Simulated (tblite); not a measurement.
Frequency calculation of GeCl4

System: GeCl4, SMILES [Cl][Ge]([Cl])([Cl])[Cl].
Method: GFN2-xTB, R-SCC (tblite 0.8.0).

The geometry was optimised with GFN2-xTB.

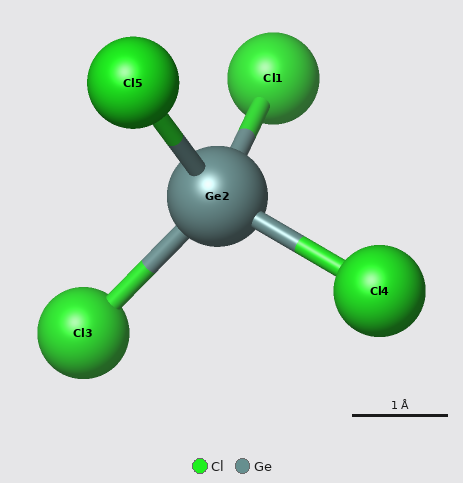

The input geometry (ball-and-stick view, seen at a tilt; atoms are numbered from 1 in the order of the input). Sticks mark near contacts. Bond lengths as drawn: Cl–Ge 2.13 Å.

## The input (calc.py)
```python
import json
import numpy as np
from tblite.interface import Calculator
from tblite.interface import symbols_to_numbers
from ase.data import atomic_masses

symbols = list(map(str, np.loadtxt("geom.xyz", skiprows=2, usecols=0, dtype=str, ndmin=1)))
numbers = np.array(symbols_to_numbers(symbols))
positions = np.loadtxt("geom.xyz", skiprows=2, usecols=(1, 2, 3), ndmin=2) / 0.52917721

calc = Calculator("GFN2-xTB", numbers, positions, charge=0, uhf=0)
calc.set("verbosity", 0)
calc.set("accuracy", 0.01)
sp = calc.singlepoint()
h = 0.005  # bohr
n = positions.size
H, D = np.zeros((n, n)), np.zeros((n, 3))
for a in range(n):
    g, d = [], []
    for sign in (1, -1):
        x = positions.ravel().copy()
        x[a] += sign * h
        calc.update(x.reshape(-1, 3))
        y = calc.singlepoint()
        g.append(y.get('gradient').ravel())
        d.append(y.get('dipole'))
    H[a], D[a] = (g[0] - g[1]) / (2 * h), (d[0] - d[1]) / (2 * h)
mass = np.repeat(atomic_masses[numbers], 3)
H = (H + H.T) / 2 / np.sqrt(np.outer(mass, mass))
# project out translations and rotations
com = positions - atomic_masses[numbers] @ positions / atomic_masses[numbers].sum()
T = [np.tile(v, len(numbers)) for v in np.eye(3)] + [np.cross(com, v).ravel() for v in np.eye(3)]
U, sv, _ = np.linalg.svd((np.array(T) * np.sqrt(mass)).T)
Q = U[:, (sv > 1e-3 * sv.max()).sum():]
w, V = np.linalg.eigh(Q.T @ H @ Q)
freq = np.sign(w) * np.sqrt(np.abs(w)) * 5140.487
inten = (((Q @ V).T / np.sqrt(mass)) @ D) ** 2
inten = inten.sum(axis=1) * 974.88
print(f"E = {sp.get('energy'):.8f} Eh, max gradient {np.abs(sp.get('gradient')).max():.2e} Eh/bohr")
print("mode   frequency/cm^-1   IR/(km/mol)")
for i, (v, s) in enumerate(zip(freq, inten), 1):
    print(f"{i:4d} {v:14.2f} {s:14.3f}")
zpe = freq[freq > 0].sum() / 2 / 219474.63
print(f"imaginary modes: {(freq < -10).sum()}, zero-point energy {zpe:.6f} Eh = {zpe * 27.211386:.4f} eV")
out = {k: np.asarray(sp.get(k)).tolist() for k in ("energy", "gradient", "charges", "dipole", "orbital-energies", "orbital-occupations")}
out.update(symbols=symbols, positions=(positions * 0.529177210903).tolist(), frequencies=freq.tolist(), intensities=inten.tolist(), zpe=zpe)
json.dump(out, open("results.json", "w"))
```

## File geom.xyz
```
5

Cl    -0.994824    -0.082084     1.878722
Ge     0.000015     0.000081    -0.000003
Cl     1.640581    -1.354382     0.005926
Cl    -1.359239    -0.538980    -1.545548
Cl     0.713468     1.975375    -0.339098
```

Command:
```bash
python calc.py
```

## What the program printed
```
E = -20.32254214 Eh, max gradient 2.87e-05 Eh/bohr
mode   frequency/cm^-1   IR/(km/mol)
   1         102.15          0.000
   2         102.24          0.000
   3         135.45         13.012
   4         135.47         13.015
   5         135.51         13.026
   6         307.56          0.000
   7         351.52         44.811
   8         351.64         44.802
   9         351.68         44.817
imaginary modes: 0, zero-point energy 0.004495 Eh = 0.1223 eV
```

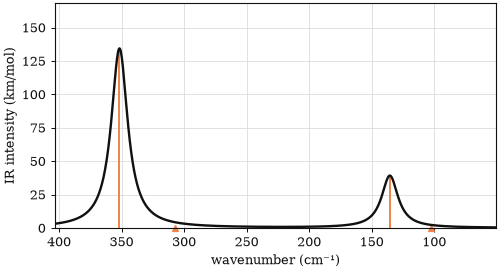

Harmonic infrared spectrum, unscaled: sticks (degenerate modes added up, dark ones marked on the axis) with a Lorentzian envelope of 16 cm⁻¹ full width, scaled to the tallest stick. 9 modes from 102 to 352 cm⁻¹, none imaginary. The strongest line is at 352 cm⁻¹ (134 km/mol). All modes, in cm⁻¹ (km/mol): 102 (0.0), 102 (0.0), 135 (13.0), 135 (13.0), 136 (13.0), 308 (0.0), 352 (45), 352 (45), 352 (45).

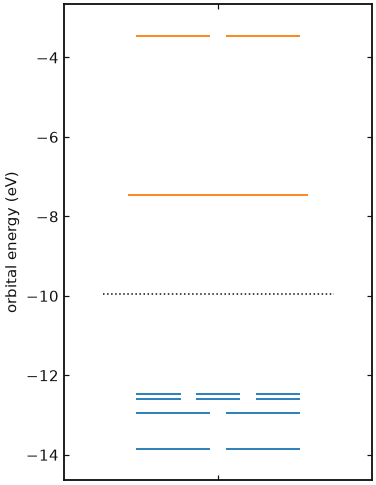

Orbital energies near the frontier; the dotted line parts filled from empty levels, and levels within 0.02 eV of each other stand side by side. Highest filled −12.48 eV, lowest empty −7.45 eV, 5.03 eV apart.

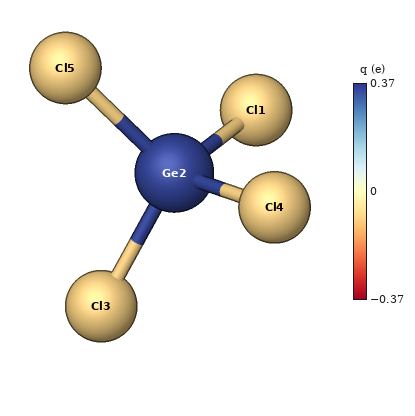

Mulliken charges, as the colour of each atom (ball-and-stick view, seen at a tilt; atoms are numbered from 1 in the order of the input). By element: Cl −0.09 and Ge +0.35 e.

## Results in brief

| quantity | value |
| --- | --- |
| outcome | converged |
| total energy | −20.322542 hartree |
| basis functions | 45 |
| largest force | 0.002 eV/Å |
| HOMO | −12.48 eV |
| LUMO | −7.45 eV |
| zero-point energy | 0.004495 hartree |
| dipole moment | 0.00 D |
| wavenumbers, lowest and highest | 102 and 352 cm⁻¹ |
| hardware | 1 thread of Intel Xeon @ 2.50GHz (Skylake/Cascade Lake), 189 GiB of memory available, shared host |
| wall time | 1.1 s |
| peak memory | 0.067 GiB |
